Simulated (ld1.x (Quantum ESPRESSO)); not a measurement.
# Pseudopotential generation for Yb: TM, PBEsol

Aim: build the potential from the settings below, then test how well it stands in for the atom: other configurations, scattering, ghost states and the plane-wave cutoff that it needs.

Method: ld1.x (Quantum ESPRESSO) 7.5, PBEsol, scalar-relativistic.

### Step 1. The atom and the settings

Typed settings, in words:

| Property | Result |
| --- | --- |
| element | ytterbium (Yb, Z = 70) |
| type | norm-conserving Troullier–Martins (Kleinman–Bylander form) |
| frozen core | [Xe] |
| valence charge | 16 |
| reference configuration | 4f14 5d0 6s2 6p0 |
| partial waves | 6s (bound): rc 3.35 bohr; 6p (bound, empty): rc 4.20 bohr; 4f (bound): rc 1.25 bohr; 5d (bound, empty): rc 2.10 bohr |
| local potential | the d channel |
| core correction | not asked for |

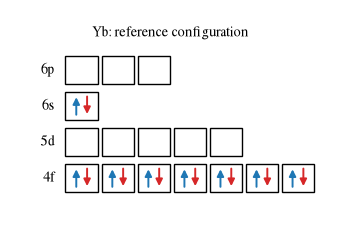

The outer shells as boxes. The arrows follow Hund's rule for the drawing; the calculation itself is spin-unpolarised.

The nodes and maxima of the atom's own shells, from an earlier all-electron run, set the scale for the radii.

All-electron outer shells of the reference configuration (PBEsol, scalar-relativistic, ld1.x):

```csv
shell,level (eV),outermost node (bohr),outermost maximum (bohr)
5s,-54.97,0.58,1.07
5p,-27.46,0.62,1.24
6s,-3.94,1.46,3.28
4f,-3.06,–,0.49
6p,-1.08,1.81,4.66
5d,-0.68,0.70,2.12
```

### Step 2. Generation

Yb.in reads:

```
 &input
   title='Yb', zed=70., rel=1, dft='PBESOL', iswitch=3,
   config='[Xe] 4f14 5d0 6s2 6p0',
   nld=4, rlderiv=4.55, eminld=-2.0, emaxld=5.0, deld=0.02
 /
 &inputp
   pseudotype=2, tm=.true., lloc=2,
   nlcc=.false.,
   file_pseudopw='Yb.UPF', file_wfcaegen='ae.wfc', file_wfcncgen='nc.wfc', file_beta='beta', file_chi='chi'
 /
4
6S  1  0   2.00   0.00  3.35  3.35  0.0
6P  2  1   0.00   0.00  4.20  4.20  0.0
4F  4  3  14.00   0.00  1.25  1.25  0.0
5D  3  2   0.00   0.00  2.10  2.10  0.0
 &test
   configts(1)='4f14 5d0 6s2 6p0'
 /
```

Run with:

```bash
ld1.x < Yb.in > Yb.out
```

What the program wrote to Yb.out (without the banner and most projector matrices):

```text
     Program LD1 v.7.5
     --------------------------- All-electron run ----------------------------

     Yb
     scalar relativistic calculation

     atomic number is 70.00
     dft =PBESOL   lsd =0 sic =0 latt =0  beta=0.20 tr2=1.0E-14
     Exchange-correlation= PBESOL
                           (   1   4  10   8   0   0   0)
     mesh =1269 r(mesh) =  99.63413 a.u. xmin = -7.00 dx = 0.01250
     1 Ry =  13.60569312 eV, c = 137.03599908

     n l     nl                  e(Ry)          e(Ha)          e(eV)
     1 0     1S 1( 2.00)     -4499.7418     -2249.8709    -61222.1055
     2 0     2S 1( 2.00)      -762.3879      -381.1940    -10372.8161
     2 1     2P 1( 6.00)      -671.9551      -335.9775     -9142.4144
     3 0     3S 1( 2.00)      -171.8240       -85.9120     -2337.7846
     3 1     3P 1( 6.00)      -144.5695       -72.2848     -1966.9685
     4 0     4S 1( 2.00)       -33.7819       -16.8909      -459.6255
     4 1     4P 1( 6.00)       -24.8361       -12.4180      -337.9119
     3 2     3D 1(10.00)      -111.3884       -55.6942     -1515.5160
     5 0     5S 1( 2.00)        -4.0404        -2.0202       -54.9721
     5 1     5P 1( 6.00)        -2.0182        -1.0091       -27.4595
     4 2     4D 1(10.00)       -13.0682        -6.5341      -177.8024
     4 3     4F 1(14.00)        -0.2249        -0.1124        -3.0596
     5 2     5D 1( 0.00)        -0.0499        -0.0249        -0.6784
     6 0     6S 1( 2.00)        -0.2893        -0.1447        -3.9362
     6 1     6P 1( 0.00)        -0.0797        -0.0398        -1.0841

     final scf error:  7.7E-15 reached in  34 iterations

     Etot =  -28110.876065 Ry,  -14055.438033 Ha, -382467.953163 eV

     Ekin =   30636.252158 Ry,   15318.126079 Ha,  416827.445300 eV
     Encl =  -69211.796673 Ry,  -34605.898336 Ha, -941674.466021 eV
     Eh   =   11041.470558 Ry,    5520.735279 Ha,  150226.860045 eV
     Exc  =    -576.802109 Ry,    -288.401054 Ha,   -7847.792487 eV

     normalization and overlap integrals

     s(1S/1S) =  1.000000  <r> =   0.0197  <r2> =    0.0005  r(max) =   0.0123
     s(2S/2S) =  1.000000  <r> =   0.0833  <r2> =    0.0082  r(max) =   0.0708
     s(2P/2P) =  1.000000  <r> =   0.0742  <r2> =    0.0067  r(max) =   0.0572
     s(3S/3S) =  1.000000  <r> =   0.2168  <r2> =    0.0537  r(max) =   0.1997
     s(3P/3P) =  1.000000  <r> =   0.2163  <r2> =    0.0542  r(max) =   0.1972
     s(4S/4S) =  1.000000  <r> =   0.4880  <r2> =    0.2689  r(max) =   0.4557
     s(4P/4P) =  1.000000  <r> =   0.5184  <r2> =    0.3059  r(max) =   0.4790
     s(3D/3D) =  1.000000  <r> =   0.1961  <r2> =    0.0451  r(max) =   0.1595
     s(5S/5S) =  1.000000  <r> =   1.2080  <r2> =    1.6462  r(max) =   1.0661
     s(5P/5P) =  1.000000  <r> =   1.4507  <r2> =    2.4070  r(max) =   1.2386
     s(4D/4D) =  1.000000  <r> =   0.5602  <r2> =    0.3646  r(max) =   0.4912
     s(4F/4F) =  1.000001  <r> =   0.7912  <r2> =    0.8859  r(max) =   0.4851
     s(5D/5D) =  1.000000  <r> =   3.8321  <r2> =   19.6663  r(max) =   2.1202
     s(6S/6S) =  1.000000  <r> =   3.9084  <r2> =   17.4593  r(max) =   3.2838
     s(6P/6P) =  1.000000  <r> =   5.7870  <r2> =   39.0182  r(max) =   4.6600

     ------------------------ End of All-electron run ------------------------

     --------------------- Generating NC pseudopotential ---------------------

      Generating local pot.: lloc=2, matching radius rcloc =   2.1000

      Wfc   6S  rcut= 3.325  Using Troullier-Martins method

      Wfc   6P  rcut= 4.164  Using Troullier-Martins method

      Wfc   4F  rcut= 1.254  Using Troullier-Martins method

     ------------------- End of pseudopotential generation -------------------

     [... the all-electron block is printed once more ...]


     Computing logarithmic derivative in   4.57348
     Message from routine run_pseudo:
     Warning: convergence not achieved
     Computing logarithmic derivative in   4.57348
     Computing the partial wave expansion
     R is outside the sphere for l=    0 j= 0.00
     R is outside the sphere for l=    1 j= 0.00
       no projector for channel:   2
     R is outside the sphere for l=    3 j= 0.00

     ---------------------- Testing the pseudopotential ----------------------

     Yb
     scalar relativistic calculation

     atomic number is 70.00   valence charge is 16.00
     dft =PBESOL   lsd =0 sic =0 latt =0  beta=0.20 tr2=1.0E-14
     mesh =1269 r(mesh) =  99.63413 xmin = -7.00 dx = 0.01250

     n l     nl             e AE (Ry)        e PS (Ry)    De AE-PS (Ry)
     4 3     4F   1(14.00)       -0.22488       -0.22487       -0.00000
     3 2     5D   1( 0.00)       -0.04986       -0.04986       -0.00000
     1 0     6S   1( 2.00)       -0.28930       -0.28930        0.00000
     2 1     6P   1( 0.00)       -0.07968       -0.07968       -0.00000

     eps = 1.5E-10  iter =201

     Etot =  -28110.876065 Ry,  -14055.438033 Ha, -382467.953163 eV
     Etotps =  -231.536776 Ry,    -115.768388 Ha,   -3150.218318 eV

     Ekin =     492.511854 Ry,     246.255927 Ha,    6700.965149 eV
     Encl =    -539.225962 Ry,    -269.612981 Ha,   -7336.542957 eV
     Ehrt =     236.980734 Ry,     118.490367 Ha,    3224.287147 eV
     Ecxc =     -29.893815 Ry,     -14.946907 Ha,    -406.726067 eV
     Epseu=    -391.909588 Ry,    -195.954794 Ha,   -5332.201590 eV

     ---------------------- End of pseudopotential test ----------------------
```

It took 4.4 s on 1 thread of Neoverse-V1, shared host. (Generation and the later configuration tests together.)

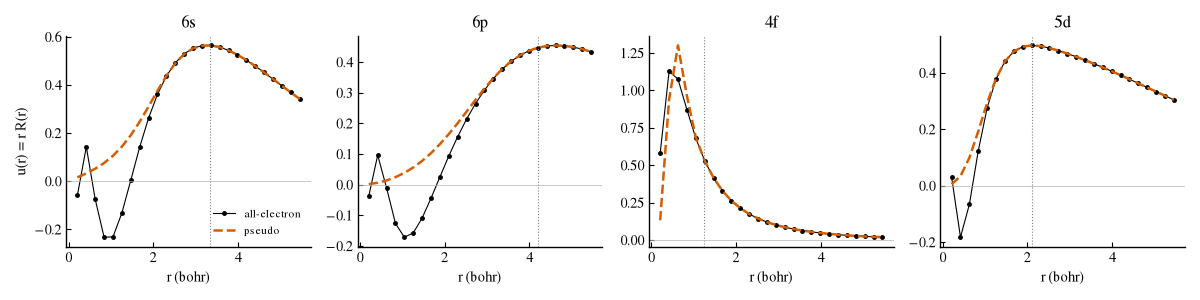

All-electron and pseudo partial waves (6s, 6p, 4f, 5d), with the matching radii dotted. The curves join 26 sampled radii, too few to resolve the innermost nodes.

(Continued in part 2 of 2.)
